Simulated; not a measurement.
C16H33Cl3Si: molecular dynamics (part 2 of 4)

Continued. System: C16H33Cl3Si. Method: RKS BLYP/def2-SVP. The geometry comes from this level: PBE-D4/def2-SVP.

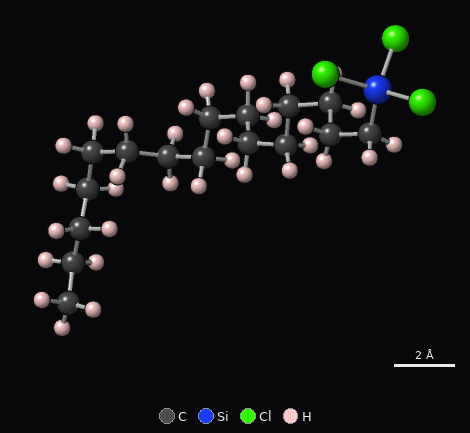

*The geometry at step 4 of the log (ball-and-stick view, seen at an oblique angle).*

### Trajectory as extended XYZ (Å, eV, eV/Å), 15 of the 26 frames kept, from step=0 to step=25
```
53
Properties=species:S:1:pos:R:3:forces:R:3 step=0 time_fs=0.0 energy=-62542.92563 temperature=1000.0
C    -7.3257    0.6898    2.1215   -0.0355   0.0904   0.2193
C    -7.1559    0.0792    0.7289   -0.1728  -0.1750  -0.0905
C    -5.9307    0.6051   -0.0271    0.1493   0.1801   0.1148
C    -5.7496   -0.0135   -1.4173   -0.1878  -0.1955  -0.1075
C    -4.5914    0.5746   -2.2388   -0.0455   0.1253  -0.2401
C    -3.1945    0.4586   -1.6080    0.1589   0.2278   0.0345
C    -2.7351   -0.9798   -1.3400   -0.1434  -0.2269  -0.0410
C    -1.3314   -1.1001   -0.7292    0.0263  -0.1020   0.2354
C    -0.1909   -0.6333   -1.6446   -0.0268   0.1100  -0.2361
C     1.2186   -0.9262   -1.1101    0.1620  -0.1609  -0.1386
C     1.5828   -0.1731    0.1763   -0.1653   0.1540   0.1364
C     2.9933   -0.4622    0.7110    0.0249  -0.1159   0.2325
C     4.1338    0.0738   -0.1650   -0.0287   0.1199  -0.2310
C     5.5440   -0.2279    0.3620    0.1551  -0.1517  -0.1542
C     5.8926    0.4853    1.6745   -0.1720   0.1519   0.1729
C     7.2846    0.1490    2.2373    0.1479  -0.0964   0.1768
Si    8.7666    0.7874    1.2831   -0.0018  -0.0069   0.0304
Cl   10.4545    0.6752    2.4802    0.2505  -0.0200   0.1883
Cl    8.4675    2.7679    0.7459   -0.0171   0.3225  -0.0794
Cl    9.1576   -0.2912   -0.4451    0.0881  -0.1796  -0.2550
H    -8.2202    0.2906    2.6419   -0.0008   0.0022   0.0062
H    -6.4441    0.4801    2.7639   -0.0081   0.0050   0.0144
H    -7.4359    1.7937    2.0669   -0.0051   0.0010   0.0157
H    -8.0691    0.2717    0.1216   -0.0057  -0.0054   0.0112
H    -7.0832   -1.0288    0.8122   -0.0118   0.0014   0.0082
H    -6.0058    1.7132   -0.1242   -0.0016  -0.0050   0.0059
H    -5.0224    0.4224    0.5905   -0.0311   0.0130  -0.0045
H    -6.6924    0.1162   -1.9939    0.0024  -0.0039  -0.0056
H    -5.6216   -1.1145   -1.3123   -0.0181   0.0221  -0.0118
H    -4.8034    1.6492   -2.4366    0.0014  -0.0030  -0.0105
H    -4.5755    0.0826   -3.2371   -0.0065   0.0099   0.0016
H    -2.4676    0.9613   -2.2819   -0.0222   0.0018   0.0089
H    -3.1584    1.0339   -0.6550    0.0066  -0.0016  -0.0288
H    -2.7735   -1.5590   -2.2919   -0.0013  -0.0031   0.0131
H    -3.4595   -1.4766   -0.6584    0.0307  -0.0030  -0.0171
H    -1.3069   -0.5320    0.2280   -0.0074  -0.0244  -0.0178
H    -1.1490   -2.1628   -0.4519   -0.0104   0.0025   0.0007
H    -0.3090   -1.1259   -2.6360    0.0096   0.0031   0.0009
H    -0.2825    0.4588   -1.8396    0.0114  -0.0278  -0.0065
H     1.9567   -0.6823   -1.9048   -0.0234  -0.0103   0.0056
H     1.3220   -2.0214   -0.9291    0.0030   0.0090  -0.0123
H     0.8462   -0.4253    0.9692    0.0234   0.0092  -0.0047
H     1.4726    0.9225    0.0023   -0.0014  -0.0085   0.0123
H     3.1186   -1.5626    0.8383   -0.0044   0.0118   0.0102
H     3.0779   -0.0314    1.7324   -0.0153  -0.0108  -0.0189
H     4.0450   -0.3502   -1.1882    0.0142   0.0128   0.0186
H     4.0147    1.1753   -0.2857    0.0033  -0.0083  -0.0072
H     6.2865    0.0493   -0.4167   -0.0489  -0.0156   0.0167
H     5.6589   -1.3275    0.5018   -0.0029   0.0084  -0.0119
H     5.8128    1.5853    1.5277   -0.0152  -0.0296   0.0198
H     5.1407    0.2288    2.4514    0.0248   0.0068  -0.0106
H     7.4119    0.5769    3.2560   -0.0318  -0.0220   0.0011
H     7.4247   -0.9499    2.3436   -0.0240   0.0113   0.0293
53
Properties=species:S:1:pos:R:3:forces:R:3 step=2 time_fs=2.0 energy=-62541.21536 temperature=755.2
C    -7.3249    0.6756    2.1249    0.3499   2.4565  -0.7993
C    -7.1619    0.0863    0.7103    1.6938  -0.4959   2.0342
C    -5.9615    0.6057   -0.0244    2.3526   0.2218   0.5219
C    -5.7483   -0.0150   -1.4055   -0.8726   1.1562  -1.2120
C    -4.5718    0.5832   -2.2134   -0.7614   0.3944  -2.2797
C    -3.1846    0.4497   -1.6208   -0.1074   0.8016   0.7966
C    -2.7347   -0.9821   -1.3388   -0.4755  -1.1409   0.4561
C    -1.3267   -1.1021   -0.7097   -0.2035  -0.9802   0.4935
C    -0.1771   -0.6506   -1.6326    0.8530   2.9982   3.8284
C     1.2510   -0.9077   -1.0901    0.3880  -1.6328  -2.8242
C     1.6018   -0.1883    0.1348   -0.1094   0.0247   2.8441
C     2.9807   -0.4686    0.7326    0.8005   1.3856  -0.3974
C     4.1195    0.0975   -0.1581    0.6992  -1.3691  -0.2519
C     5.5683   -0.2465    0.3587   -0.4804   0.8914   0.0079
C     5.8796    0.4755    1.6816    2.1905   1.3329  -2.3611
C     7.2909    0.1433    2.2424   -1.3690  -1.2813  -1.4509
Si    8.7395    0.7694    1.2793    0.5935   0.5171  -0.1964
Cl   10.4417    0.6679    2.4793    0.0617  -0.0074   0.0867
Cl    8.4757    2.7997    0.7368   -0.0315  -0.4044   0.1284
Cl    9.1553   -0.2942   -0.4475    0.0646  -0.1731  -0.2820
H    -8.2100    0.2993    2.6248   -0.6174  -0.1817   0.4454
H    -6.4442    0.5252    2.7485    0.4702  -0.3811   0.4225
H    -7.3922    1.8745    2.0634   -0.1475  -2.0906   0.0489
H    -8.0330    0.2998    0.1958   -2.4043   0.7250  -1.7355
H    -7.1152   -1.0053    0.7129    0.0140  -0.7217   0.3705
H    -6.0270    1.7228   -0.0035    0.1131  -0.1211  -0.5650
H    -4.9435    0.3978    0.5174   -1.5359   0.2041  -0.0696
H    -6.7172    0.1273   -2.0045    0.8698  -0.3145   0.3295
H    -5.5444   -1.0856   -1.3368   -0.3045  -0.6322   0.2782
H    -4.7841    1.6786   -2.4549    0.1681  -0.7108   0.3295
H    -4.5334    0.0972   -3.2640   -0.2959   0.3335   1.0302
H    -2.4644    0.9610   -2.2909    0.0577  -0.0330  -0.0129
H    -3.2313    1.0898   -0.6879    0.5721  -0.5579  -0.1865
H    -2.7834   -1.6290   -2.2529    0.1497   0.4570  -0.1659
H    -3.4876   -1.5420   -0.6825    0.6269   0.7245  -0.1913
H    -1.3743   -0.5634    0.3004    0.4268  -0.4750  -0.8884
H    -1.1415   -2.2279   -0.5085   -0.1969   1.1946   0.0839
H    -0.2610   -0.9884   -2.5728   -0.5215  -2.4017  -4.0333
H    -0.1866    0.4469   -1.8844   -0.3903  -0.0009   0.6350
H     2.0023   -0.5965   -1.9478   -1.0609  -0.7307   1.1917
H     1.3347   -2.0366   -0.9317    0.2626   0.7307  -0.1839
H     0.8713   -0.4083    0.9630    0.0248   0.1015  -0.4307
H     1.5487    0.8640   -0.0358   -0.3365   1.6132  -0.2362
H     3.0787   -1.5253    0.7838    0.3844  -1.7502   0.3123
H     3.1356   -0.0611    1.7675   -0.5450  -0.1233  -0.3352
H     4.0037   -0.3261   -1.1984    0.1253   0.3221   0.4899
H     4.0038    1.1848   -0.2317    0.0504   0.4962  -0.1055
H     6.3358    0.0497   -0.3780   -0.1031  -0.1245  -0.3267
H     5.7141   -1.3085    0.5806   -0.2043  -0.6911  -0.3561
H     5.8420    1.5783    1.4750   -0.2042  -0.2878   0.3295
H     5.1062    0.2079    2.3130   -1.7528  -0.4678   2.3206
H     7.4114    0.5681    3.1857    0.2715   1.2763   2.3926
H     7.3301   -0.9465    2.4621    0.3970  -0.0762  -0.3307
53
Properties=species:S:1:pos:R:3:forces:R:3 step=4 time_fs=4.0 energy=-62540.12228 temperature=585.1
C    -7.3230    0.6688    2.1259    0.5983   2.4627  -0.7081
C    -7.1633    0.0918    0.6977   -0.0635  -0.7868   1.8278
C    -5.9850    0.6070   -0.0201    3.3642   0.5320   0.2585
C    -5.7496   -0.0131   -1.3975   -0.5963   1.3500  -1.6318
C    -4.5546    0.5930   -2.1951   -1.3010   0.3354  -3.0160
C    -3.1750    0.4432   -1.6312   -0.2062   1.0325   1.1641
C    -2.7358   -0.9879   -1.3363   -0.2642  -1.4011   0.4680
C    -1.3226   -1.1071   -0.6887   -0.4640  -1.3095  -0.1095
C    -0.1609   -0.6590   -1.6103    0.9013   2.6261   0.8965
C     1.2844   -0.8944   -1.0789   -0.3410  -2.7343  -4.5809
C     1.6205   -0.2029    0.1024    0.1180   1.9535   4.8522
C     2.9706   -0.4710    0.7528    1.5628   0.4567  -1.0294
C     4.1074    0.1170   -0.1518    1.1892  -1.7535   0.1194
C     5.5912   -0.2625    0.3554   -0.8106   0.9831   0.1796
C     5.8727    0.4696    1.6820    1.2240   0.9575  -1.7510
C     7.2929    0.1337    2.2436   -2.2354  -1.2276   0.3157
Si    8.7133    0.7521    1.2753    1.2174   0.9791  -0.3467
Cl   10.4289    0.6607    2.4784   -0.1066   0.0000  -0.0144
Cl    8.4838    2.8311    0.7279   -0.0738  -0.9889   0.2843
Cl    9.1531   -0.2974   -0.4502    0.0440  -0.1689  -0.3104
H    -8.2210    0.3018    2.6233   -0.3669  -0.0717   0.3903
H    -6.4281    0.5561    2.7481    0.2665  -0.5886   0.3524
H    -7.3542    1.8799    2.0615   -0.3800  -2.2285  -0.0071
H    -8.0780    0.3528    0.2105   -1.1159   0.4724  -1.1336
H    -7.1470   -1.0069    0.6274   -0.0673  -0.4926   0.5839
H    -6.0439    1.7278    0.0958    0.2216  -0.2560  -1.0095
H    -4.9204    0.3805    0.4431   -1.8504   0.2155   0.4302
H    -6.7109    0.1268   -2.0036    0.8587  -0.4260   0.2049
H    -5.4791   -1.0784   -1.3511   -0.6277  -0.4187   0.4391
H    -4.7589    1.6828   -2.4610    0.1540  -0.6232   0.4748
H    -4.5024    0.1233   -3.2541   -0.5073   0.1931   1.0124
H    -2.4591    0.9593   -2.3002    0.1035  -0.0819  -0.0169
H    -3.2825    1.1252   -0.7270    1.0307  -0.7948   0.0177
H    -2.7876   -1.6818   -2.2203    0.2740   0.7706  -0.3529
H    -3.4932   -1.5809   -0.7128    0.6198   0.9683   0.0893
H    -1.4258   -0.6117    0.3407    0.7431  -0.4186  -0.9685
H    -1.1410   -2.2498   -0.5614   -0.2021   1.3262   0.3570
H    -0.2307   -0.9328   -2.6413   -0.3914  -1.7209  -1.1146
H    -0.1055    0.4352   -1.9055   -0.7346   0.0791   1.0310
H     2.0097   -0.5375   -1.9480   -1.0475  -1.0013   1.2064
H     1.3573   -2.0259   -0.9410    0.4592   0.6612  -0.1908
H     0.8968   -0.3876    0.9413   -0.2265   0.1080  -0.4591
H     1.6126    0.8616   -0.0819   -0.4651   1.2006  -0.1271
H     3.0528   -1.5481    0.7408    0.4928  -1.1024   0.4219
H     3.1728   -0.0952    1.7906   -0.8908  -0.1155  -0.3240
H     3.9672   -0.2903   -1.1913    0.1808   0.3610   0.4073
H     3.9950    1.2114   -0.1815    0.1406   0.3106  -0.1210
H     6.3809    0.0454   -0.3514   -0.2190  -0.2276  -0.5006
H     5.7615   -1.3135    0.6457   -0.4173  -0.5324  -0.7312
H     5.8634    1.5613    1.4346   -0.3672  -0.1618   0.5145
H     5.0144    0.1724    2.2542   -0.3148   0.1349   1.6199
H     7.4201    0.6034    3.1968    0.1721   0.9440   1.2876
H     7.2504   -0.9451    2.5680    0.7178   0.2190  -0.6516
53
Properties=species:S:1:pos:R:3:forces:R:3 step=5 time_fs=5.0 energy=-62539.83765 temperature=540.6
C    -7.3214    0.6684    2.1255    0.5772   1.7822  -0.3180
C    -7.1635    0.0936    0.6938   -1.6369  -0.8578   1.2425
C    -5.9928    0.6083   -0.0176    3.3386   0.6553  -0.0161
C    -5.7511   -0.0104   -1.3954   -0.0850   1.0820  -1.5710
C    -4.5474    0.5983   -2.1895   -1.4720   0.1399  -2.8234
C    -3.1704    0.4411   -1.6350   -0.1652   0.9566   1.1587
C    -2.7367   -0.9926   -1.3344    0.0417  -1.1913   0.3209
C    -1.3210   -1.1112   -0.6782   -0.5288  -1.2192  -0.6956
C    -0.1517   -0.6599   -1.5971    0.7780   2.1636  -1.2146
C     1.3009   -0.8909   -1.0786   -0.8854  -2.9557  -4.8081
C     1.6300   -0.2084    0.0916    0.2692   3.2829   5.2825
C     2.9673   -0.4714    0.7619    1.8347  -0.6314  -1.4508
C     4.1027    0.1247   -0.1486    1.3720  -1.5282   0.4879
C     5.6017   -0.2693    0.3539   -0.9016   0.7801   0.2876
C     5.8711    0.4680    1.6798    0.0969   0.3607  -0.9912
C     7.2913    0.1274    2.2440   -2.4053  -0.6620   1.8429
Si    8.7007    0.7440    1.2731    1.4917   1.1862  -0.3660
Cl   10.4225    0.6570    2.4779   -0.1772   0.0007  -0.0632
Cl    8.4878    2.8464    0.7235   -0.1004  -1.2296   0.3430
Cl    9.1521   -0.2991   -0.4517    0.0341  -0.1692  -0.3252
H    -8.2331    0.3016    2.6287    0.0444   0.0678   0.1963
H    -6.4153    0.5636    2.7534   -0.0326  -0.6496   0.1677
H    -7.3401    1.8500    2.0606   -0.4747  -1.6963  -0.0575
H    -8.1223    0.3875    0.1987    0.2923   0.0293  -0.4164
H    -7.1637   -1.0160    0.5925   -0.1100  -0.0898   0.6704
H    -6.0493    1.7269    0.1319    0.2537  -0.2331  -1.1571
H    -4.9354    0.3751    0.4106   -1.5361   0.1418   0.7908
H    -6.6948    0.1206   -1.9997    0.5121  -0.3958  -0.0348
H    -5.4546   -1.0819   -1.3522   -0.7960  -0.0709   0.4720
H    -4.7439    1.6752   -2.4575    0.0750  -0.2644   0.4485
H    -4.4937    0.1398   -3.2339   -0.5615  -0.0252   0.6120
H    -2.4550    0.9574   -2.3051    0.1050  -0.1150  -0.0087
H    -3.2943    1.1318   -0.7470    1.1666  -0.7460   0.2612
H    -2.7860   -1.6978   -2.2086    0.3127   0.8237  -0.4601
H    -3.4867   -1.5867   -0.7275    0.3853   0.8678   0.3657
H    -1.4415   -0.6423    0.3467    0.8063  -0.2161  -0.6672
H    -1.1438   -2.2414   -0.5834   -0.1378   0.9588   0.4996
H    -0.2218   -0.9328   -2.7028   -0.2846  -1.1392   1.0310
H    -0.0747    0.4303   -1.9019   -0.8666   0.0934   1.0665
H     1.9978   -0.5220   -1.9301   -0.7027  -0.9392   0.7847
H     1.3748   -2.0103   -0.9485    0.5218   0.3188  -0.1578
H     0.9070   -0.3757    0.9237   -0.4289   0.0881  -0.3026
H     1.6380    0.8802   -0.1073   -0.4980   0.3842   0.0550
H     3.0469   -1.5787    0.7250    0.4633  -0.1266   0.4879
H     3.1794   -0.1140    1.7972   -0.9509  -0.0507  -0.1668
H     3.9514   -0.2672   -1.1813    0.1742   0.2704   0.1470
H     3.9924    1.2301   -0.1581    0.1928  -0.0226  -0.1170
H     6.4006    0.0401   -0.3449   -0.3064  -0.2670  -0.5070
H     5.7797   -1.3246    0.6687   -0.5200  -0.2291  -0.9205
H     5.8691    1.5499    1.4215   -0.4116   0.0545   0.5311
H     4.9583    0.1544    2.2514    0.9943   0.6057   0.8625
H     7.4274    0.6367    3.2260    0.0114   0.2931  -0.0374
H     7.2202   -0.9420    2.6123    0.8308   0.3333  -0.7618
53
Properties=species:S:1:pos:R:3:forces:R:3 step=7 time_fs=7.0 energy=-62538.84864 temperature=395.0
C    -7.3168    0.6711    2.1243    0.4271  -1.1340   0.4821
C    -7.1688    0.0952    0.6885   -3.3147  -0.9121   0.4649
C    -6.0008    0.6124   -0.0130    2.0081   0.7412  -0.7811
C    -5.7538   -0.0028   -1.3947    1.2393   0.5098  -1.0081
C    -4.5368    0.6091   -2.1847   -1.5934  -0.3480  -1.4816
C    -3.1616    0.4392   -1.6399    0.0341   0.4764   0.8564
C    -2.7381   -1.0043   -1.3301    0.8830  -0.2550  -0.1519
C    -1.3193   -1.1220   -0.6595   -0.4738  -0.4236  -2.1528
C    -0.1315   -0.6567   -1.5745    0.4015   1.3333  -2.8342
C     1.3312   -0.8909   -1.0892   -2.3073  -2.8000  -3.2269
C     1.6496   -0.2106    0.0829    0.3561   4.6709   4.8009
C     2.9652   -0.4743    0.7761    2.0456  -2.0788  -2.1846
C     4.0967    0.1366   -0.1408    1.6724  -0.9197   1.3185
C     5.6205   -0.2811    0.3517   -1.1154   0.4353   0.3648
C     5.8676    0.4651    1.6735   -1.0133  -0.5275  -0.0486
C     7.2824    0.1136    2.2502   -2.4344   0.5602   3.3954
Si    8.6772    0.7289    1.2684    1.8617   1.5116  -0.2939
Cl   10.4096    0.6498    2.4770   -0.2898  -0.0008  -0.1474
Cl    8.4958    2.8761    0.7151   -0.1547  -1.6172   0.4291
Cl    9.1500   -0.3026   -0.4549    0.0133  -0.1738  -0.3519
H    -8.2520    0.3042    2.6432    0.7232   0.2617  -0.1544
H    -6.3934    0.5595    2.7670   -0.5361  -0.6776  -0.1943
H    -7.3262    1.7516    2.0566   -0.5699   0.9935  -0.2220
H    -8.1927    0.4542    0.1682    1.8463  -0.6130   0.4254
H    -7.2003   -1.0329    0.5428   -0.1258   0.5906   0.7933
H    -6.0529    1.7192    0.1701    0.2634   0.0309  -1.2550
H    -5.0033    0.3670    0.3724    0.0643  -0.2137   1.6282
H    -6.6529    0.0975   -1.9959   -0.5621  -0.2192  -0.6916
H    -5.4297   -1.0879   -1.3408   -0.9679   0.4765   0.4522
H    -4.7129    1.6573   -2.4383   -0.1567   0.7539   0.2486
H    -4.4927    0.1691   -3.1820   -0.5468  -0.6320  -0.7571
H    -2.4440    0.9501   -2.3151    0.0750  -0.1778   0.0124
H    -3.2838    1.1249   -0.7768    1.2051  -0.3945   0.8496
H    -2.7737   -1.7062   -2.1994    0.3119   0.7244  -0.6165
H    -3.4660   -1.5755   -0.7435   -0.3519   0.3339   0.9816
H    -1.4497   -0.7069    0.3440    0.7349   0.3705   0.3924
H    -1.1522   -2.2032   -0.6120    0.1080  -0.5396   0.6788
H    -0.2116   -0.9614   -2.7841   -0.1747  -0.4034   2.8756
H    -0.0389    0.4237   -1.8648   -0.9848   0.2525   0.8507
H     1.9595   -0.5157   -1.8792    0.7153  -0.2553  -1.0345
H     1.4251   -1.9747   -0.9674    0.5592  -0.6991  -0.0675
H     0.9131   -0.3495    0.8818   -0.7933   0.0483   0.1490
H     1.6745    0.9212   -0.1547   -0.4996  -0.8529   0.4114
H     3.0479   -1.6354    0.7082    0.3680   1.2387   0.5786
H     3.1652   -0.1523    1.8077   -0.8488   0.1268   0.2531
H     3.9247   -0.2144   -1.1603    0.1193   0.0053  -0.4968
H     3.9931    1.2636   -0.1147    0.2576  -0.6315  -0.1097
H     6.4304    0.0218   -0.3463   -0.4747  -0.2859  -0.4065
H     5.8005   -1.3506    0.6869   -0.6357   0.2667  -1.1197
H     5.8687    1.5311    1.4102   -0.4103   0.4919   0.4600
H     4.8834    0.1387    2.2654    2.3621   1.0324   0.0066
H     7.4412    0.7063    3.2737   -0.2302  -0.6553  -1.5890
H     7.1843   -0.9262    2.6786    0.9106   0.2042  -0.7819
```

The run behind this (53 atoms in its input) took 98 s of wall time on one NVIDIA H100 GPU, with 2 threads of AMD EPYC 7R13. Command: `dft run in.yaml --threads 2 --pin off --events-out ev --progress --plain --max-ram 22528MiB --backend cuda --devices 0, --max-vram 18GiB`. The host and GPU were shared, so the time is rough. The program was a development build.
